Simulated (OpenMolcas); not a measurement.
# Two attempts at BHSF (SMILES F[B]S)

Aim: energy and gradient of BHSF at UBPW91/pc-0 (PCM benzene).

The calculation is run with OpenMolcas 26.06.

4 further runs of the same task are left out: 4 set aside as unsound or not needed.

## 1. The system as given

The species is BHSF (4 atoms), meant as a doublet with charge 0. As SMILES, `F[B]S`. Geometry: relaxed at GFN2-xTB.

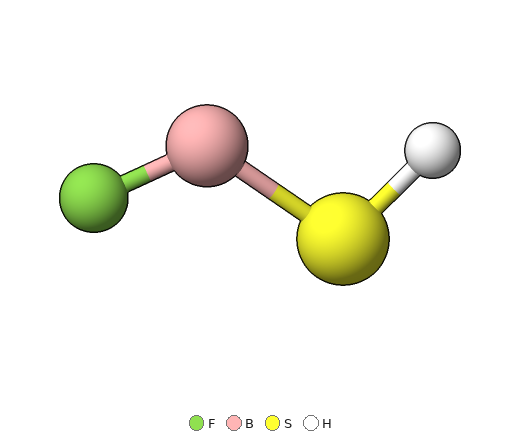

The structure, seen from a chosen angle (fluorine green, boron pink, sulfur yellow, hydrogen white).

## 2. The input as first written

Input file run.input:

```
&GATEWAY
 Coord
 3
 angstrom
 F        0.760730      -0.506270       1.617160
 B        0.510810       0.215070       0.548970
 S       -0.672630      -0.357000      -0.646230
 H       -0.598920       0.648210      -1.519900
 Basis=pc-0
 Group=NoSym
 RF-Input
 PCM-Model
 Solvent=benzene
 End of RF-Input

&SEWARD

&SCF
 UHF
 Spin=2
 KSDFT=2
 1.0 GGA_X_B88
 1.0 GGA_C_PW91
 PrOrbitals=1 1

&ALASKA
```

The run is started by

```bash
$ export MOLCAS_MEM=1860
$ pymolcas run.input > run.log
```

Standard output:

```text
--- Start Module: gateway ---

                                              &GATEWAY

                       available to each process: 1.9 GB of memory, 1 thread

 ###############################################################################
 ###    ERROR: H       -0.598920       0.648210      -1.519900               ###
 ###    is not a keyword!, Error in keyword.                                 ###
 ###############################################################################
--- Stop Module: gateway /rc=_RC_INPUT_ERROR_ ---

.####################.
.# User input error #.
.####################.

    Timing: Wall=0.03 User=0.01 System=0.02
```

Run time: 0.24 s. Hardware: 1 thread of Arm Neoverse V1, shared host.

## 3. Reading the log

The input was rejected.

The log says `is not a keyword!, Error in keyword.`. Cause: an atom count or index doesn't match the structure.

## 4. The mended input

Input file run.input:

```
* BFHS Kohn-Sham DFT

&GATEWAY
  Coord
  4
  angstrom
  F        0.760730      -0.506270       1.617160
  B        0.510810       0.215070       0.548970
  S       -0.672630      -0.357000      -0.646230
  H       -0.598920       0.648210      -1.519900
  Basis=pc-0
  Group=NoSym
  RF-Input
  PCM-Model
  Solvent=benzene
  End of RF-Input

&SEWARD

&SCF
  UHF
  Spin=2
  KSDFT=2
  1.0 GGA_X_B88
  1.0 GGA_C_PW91
  PrOrbitals=0

&ALASKA
```

The run is started by

```bash
$ export MOLCAS_MEM=1860
$ pymolcas run.input > run.log
```

Standard output:

```text
--- Start Module: gateway ---
[...]
--- Stop Module: gateway /rc=_RC_ALL_IS_WELL_ ---
[...]
      Basis functions           33
[...]
--- Start Module: scf ---
[...]
       Convergence after  12 Iterations
[...]
::    Total KS-DFT energy                            -522.9192964385
[...]
      Total spin, S                                     0.5011933819
[...]
      Total electronic charge=   31.000000
      Total            charge=   -0.000000
[...]
      Dipole Moment (debye):
      Origin of the operator (angstrom)=   -0.0323   -0.2859    0.2314
                   X= -5.1759E-02               Y=  1.3441E+00               Z= -1.3864E+00           Total=  1.9317E+00
      Quadrupole Moment (debye*angstrom):
[...]
--- Stop Module: scf /rc=_RC_ALL_IS_WELL_ ---
[...]
--- Start Module: alaska ---
[...]
 *              Molecular gradients               *
 **************************************************
  Irreducible representation: a
 ------------------------------------------------------------------------------------------
                              X                       Y                       Z
 ------------------------------------------------------------------------------------------
  F1               -1.25374983177498E-02    2.24450969220094E-02   -4.03544201500452E-02
  B2               -1.74362789354481E-02   -3.45653266602319E-02    7.77186712108024E-03
  S3                3.18471850025155E-02    2.94817546580397E-02    1.83949983560323E-02
  H4               -1.90538727887102E-03   -1.76324187611039E-02    1.43172134383849E-02
 ------------------------------------------------------------------------------------------
--- Stop Module: alaska /rc=_RC_ALL_IS_WELL_ ---
[...]
```

It took 4.5 s on 1 thread of Arm Neoverse V1, shared host; peak memory 0.37 GiB.

## 5. Summary of results

At UBPW91/pc-0 (PCM benzene):

| quantity | value |
| --- | --- |
| total energy | -522.91930 Eh |
| dipole moment | 1.93 D |
| HOMO energy (highest over α and β) | -4.74 eV |
| LUMO energy (lowest over α and β) | -2.34 eV |
| ⟨S²⟩ | 0.752 |
| largest force on an atom | 2.460 eV/Å |

Mulliken charges run from -0.15 on S3 to +0.19 on H4; they depend strongly on the basis. The largest force is 2.46 eV/Å: the shape isn't a stationary point for this species at this level.
